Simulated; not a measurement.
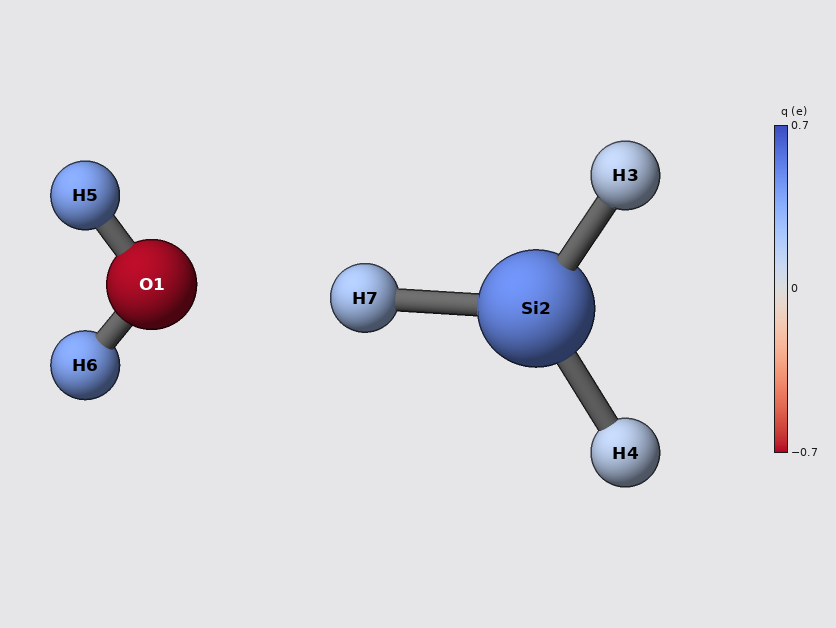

Atoms are coloured by their Mulliken charges. State: charge +1, singlet. The computed structure is the end point of a PBE0-D4/def2-TZVP optimisation. No frequency run is at hand to confirm it as a minimum. Properties computed with RKS PBE0-D4/def2-TZVP.

List the Mulliken charges.

| atom | value (e) |
| --- | --- |
| O1 | −0.69 |
| Si2 | 0.48 |
| H3 | 0.13 |
| H4 | 0.13 |
| H5 | 0.37 |
| H6 | 0.37 |
| H7 | 0.21 |

Mulliken values depend strongly on the basis set and can even reverse the polarity of a bond.

Run time: the PBE0-D4/def2-TZVP run behind this (7 atoms in its input) took 10 s of wall time on 2 threads of Arm Neoverse V2. The host was shared, and the program was a development build.
